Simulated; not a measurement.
# Rb on the Pd(111) surface

Rb atoms on one face of a Pd(111) slab of four planes, one for every four atoms of the outermost plane. The atoms were relaxed with PBE. Deeper planes are drawn paler.

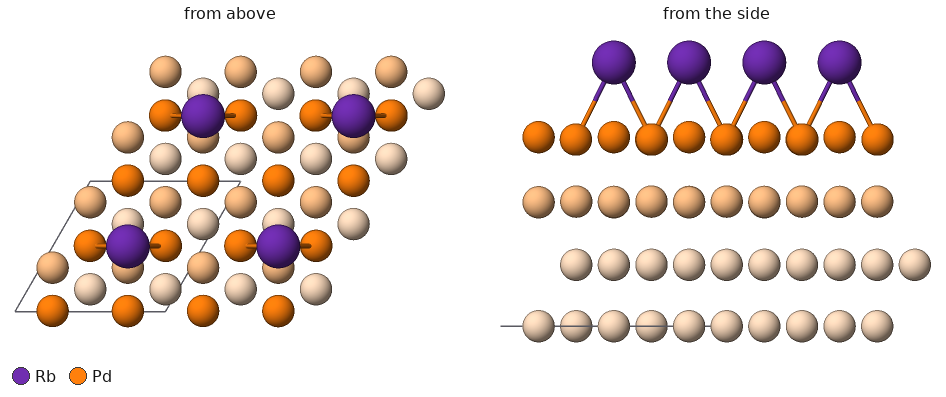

Each Rb sits on a bridge between two atoms, 2.77 Å above the outermost plane of Pd, with Rb–Pd distances of 3.14 Å. Whether another site would be lower in energy isn't told by this run.

Cost of the run (relaxation of atoms and DOS, PBE, RbPd16, 17 atoms, k-mesh 6×6×1, cutoff 420 eV): 15 min of wall time on 4 threads of Arm Neoverse N1, shared host.
